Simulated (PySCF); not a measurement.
Excited-state calculation, with input and output: C$_{2}$H$_{9}$N$_{2}$Si$_{2}$ (charge −1)

- system: C$_{2}$H$_{9}$N$_{2}$Si$_{2}$, charge −1
- method: TDDFT wB97X-D/6-31G*, vertical, gas phase, core orbitals frozen in the response (PySCF 2.14.0)

The geometry comes from this level: GFN2-xTB. It belongs to a series of runs on one base structure; here: wB97X-D/6-31G*; 6 states; guess vsap; aux def2-universal-jkfit.

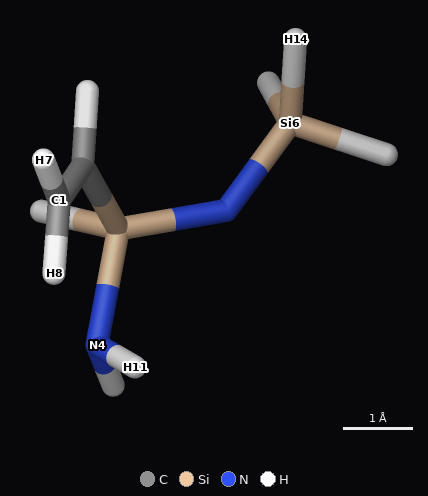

The input geometry (stick view, seen at a tilt; atoms are numbered from 1 in the order of the input). Bond lengths as drawn: C–C 1.32 Å, C–H 1.08 to 1.09 Å, C–Si 1.90 Å, H–N 1.01 Å, H–Si 1.49 to 1.50 Å and N–Si 1.67 to 1.77 Å.

## Summary

| quantity | value |
| --- | --- |
| outcome | converged |
| total energy | −770.052535 hartree |
| HOMO | −2.83 eV |
| LUMO | 6.30 eV |
| mean polarisability | 80.94 a.u. |
| lowest excitation | 4.98 eV |
| hardware | 1 CPU thread, shared host |
| wall time | 13 s |
| peak memory | 0.6 GiB |

## Notes

Settings chosen away from the usual ones: wB97X-D/6-31G*; 6 states; guess vsap; aux def2-universal-jkfit. The basis has no diffuse functions, and an anion's excited states can lie above the energy that detaches an electron; such roots aren't bound states.

## Input
```
{"job": {"kind": "uv", "xc": "wB97X-D", "basis": "6-31G*", "nstates": 6, "ntriplets": 0, "tda": false, "scf": {"guess": "vsap", "aux": "def2-universal-jkfit"}}, "charge": -1, "multiplicity": 1}
C      2.459223    -0.533787     0.748574
C      1.359562    -0.811151     0.073095
Si     0.128427     0.420571    -0.683592
N      0.907604     1.997046    -0.499633
N     -1.399049     0.374671    -0.005035
Si    -2.654121    -0.715206     0.152394
H      3.093895    -1.286369     1.211872
H      2.796005     0.485078     0.868829
H      1.064643    -1.853944    -0.011667
H      0.306882     0.224930    -2.158901
H      1.055307     2.231289     0.472096
H      0.331956     2.731326    -0.886689
H     -3.692289    -0.111597     1.033663
H     -2.374972    -2.055005     0.763227
H     -3.387485    -1.089862    -1.100146
```

The first line tells a small driver script what to run in PySCF; the rest is the geometry in Å.

Run as:
```bash
OMP_NUM_THREADS=1 python <driver script> task.json out
```

## Output
```
final grid: 116600 points
cycle   1  E = -767.8684695731  dE =  6.845e-01  |g| = 2.723e+00  |ddm| = 7.329e+00
cycle   2  E = -767.1433213313  dE =  7.251e-01  |g| = 3.394e+00  |ddm| = 7.107e+00
cycle   3  E = -770.0135904984  dE = -2.870e+00  |g| = 3.492e-01  |ddm| = 2.569e+00
cycle   4  E = -770.0364391497  dE = -2.285e-02  |g| = 2.629e-01  |ddm| = 5.516e-01
cycle   5  E = -770.0519884630  dE = -1.555e-02  |g| = 4.215e-02  |ddm| = 2.153e-01
cycle   6  E = -770.0524174978  dE = -4.290e-04  |g| = 2.050e-02  |ddm| = 6.166e-02
cycle   7  E = -770.0525318731  dE = -1.144e-04  |g| = 2.797e-03  |ddm| = 3.045e-02
cycle   8  E = -770.0525344869  dE = -2.614e-06  |g| = 1.349e-03  |ddm| = 5.108e-03
cycle   9  E = -770.0525350974  dE = -6.105e-07  |g| = 4.380e-04  |ddm| = 2.434e-03
cycle  10  E = -770.0525351800  dE = -8.251e-08  |g| = 1.763e-04  |ddm| = 9.764e-04
cycle  11  E = -770.0525351914  dE = -1.140e-08  |g| = 3.123e-05  |ddm| = 3.527e-04
cycle  12  E = -770.0525351923  dE = -9.179e-10  |g| = 1.221e-05  |ddm| = 1.180e-04
converged SCF energy = -770.0525351923

Static polarisability (au): isotropic 80.941, principal 62.581 75.006 105.234

Singlet excitations
state   eV       nm        f      main configurations
  1   4.9822    248.9   0.03219   H->L 0.92
  2   5.4449    227.7   0.02399   H-1->L 0.93
  3   5.9734    207.6   0.02081   H->L+1 0.74, H->L+2 0.17
  4   6.4108    193.4   0.02587   H-1->L+1 0.84
  5   6.4983    190.8   0.00777   H->L+2 0.67, H->L+1 0.17
  6   6.8087    182.1   0.01161   H-2->L 0.91
```

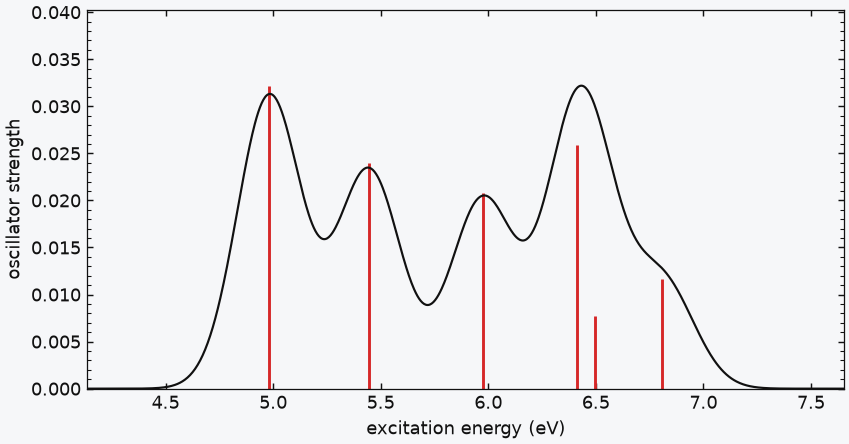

Computed excitations as sticks (degenerate states added up, dark ones marked on the axis), with a Gaussian envelope of 0.35 eV full width at half maximum, scaled to the tallest. Of the 6 states the lowest lies at 4.98 eV (f = 0.032); the strongest line is at 4.98 eV, or 249 nm (f = 0.032).

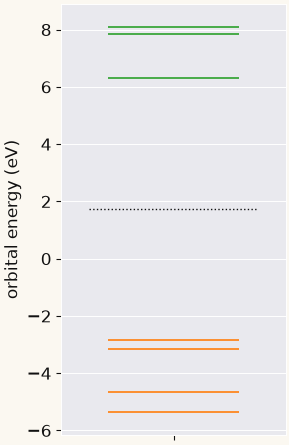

Orbital energies near the frontier; the dotted line parts filled from empty levels, and levels within 0.02 eV of each other stand side by side. Highest filled −2.83 eV, lowest empty 6.30 eV, 9.13 eV apart.

Hardware: one thread of Arm Neoverse V1. The machine was shared with other jobs.
